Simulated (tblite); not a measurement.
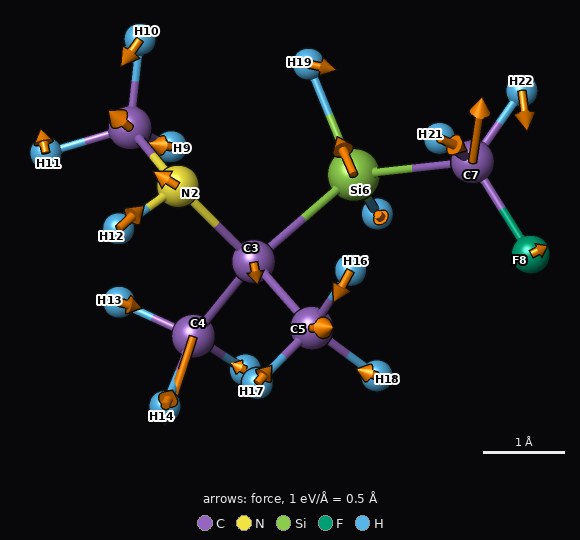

Starting geometry of C5H14FNSi with the computed forces as orange arrows. The picture is a ball-and-stick view, seen at a tilt.

Method: GFN2-xTB geometry optimisation, gas phase in tblite. 

**What follows when this structure is relaxed?**

It isn't relaxed: the largest force vector, on a C atom, is 2.36 eV/Å. The final displacements have little in common with the starting forces (cosine between the two patterns 0.11). The largest move after the best rigid fit is that of an H atom, 1.64 Å. By element the largest moves are H 1.64 Å, F 1.26 Å, C 0.69 Å, Si 0.52 Å, N 0.32 Å. Near-neighbour distances that change, for instance: C–Si 2.855 → 3.305 Å, C–Si 1.850 → 1.916 Å, C–Si 1.876 → 1.924 Å, C–H 1.130 → 1.092 Å. Among the angles between lasting bonds that change: C–N–C 105.8° → 117.3°, F–C–H 113.6° → 106.1°, N–C–H 107.4° → 114.5°. Among other motions, groups turn about C–Si by about 55°, C–N by about 50°, C–C by about 30°. Over 178 geometry steps the energy falls by 26.4 kcal/mol. The run took 1.4 s on 1 thread of Arm Neoverse V1, on a shared host.
